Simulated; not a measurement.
# Honeycomb PN monolayer: how its atoms lie

Honeycomb PN monolayer; a = 2.716 Å in the plane. Cell and atoms were relaxed with PBE with D3(BJ) dispersion.

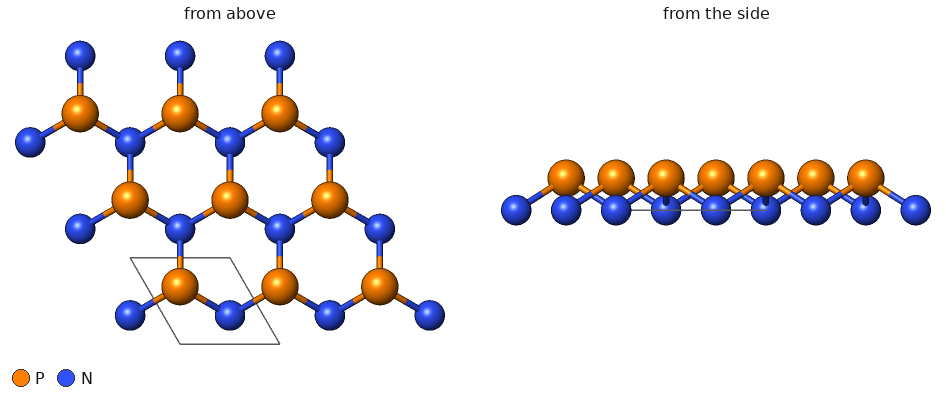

From bottom to top the planes hold N, P, and the layer measures 0.87 Å from the lowest to the highest nuclei. Around each P lie three N, 1.79 Å away.

Run time: 11 s on 2 threads of Arm Neoverse V2, shared host (cell relaxation, PBE-D3(BJ), PN, 2 atoms, k-mesh 12×12×1, cutoff 420 eV).
